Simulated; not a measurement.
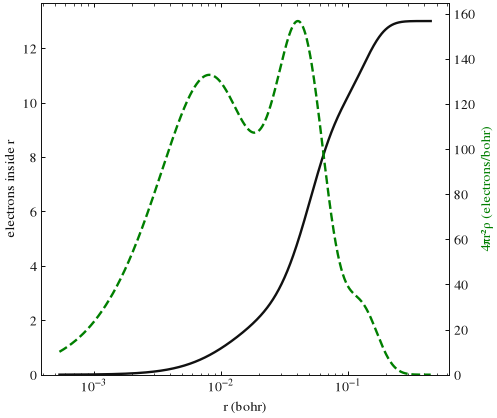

Np⁸⁰⁺ (Z = 93, 13 electrons) in the configuration [Ne] 3s2 3p1 (high spin). All numbers are computed, not measured: scalar-relativistic Kohn-Sham, PBE, spin-polarised, spherical densities, finite nucleus (the in-house radial solver).

```
Z 93
configuration [Ne] 3s2 3p1
relativity scalar-relativistic
functional pbe,pbe
spin polarised
nucleus finite rms 5.7436 fm
c 137.035999084
```

The plot shows the number of electrons inside radius r (solid) and the radial density 4πr²ρ (dashed).

What does the plot show?

The count levels off at 13 electrons. Half of them lie within 0.0511 bohr, 90 % within 0.144 bohr and 99 % within 0.225 bohr. The radial density has a minimum at 0.0185 bohr, where the count stands at 1.9; this parts the shells that the density resolves.

Cost: the run behind this took 0.14 s (wall time) on one thread (processor not recorded).
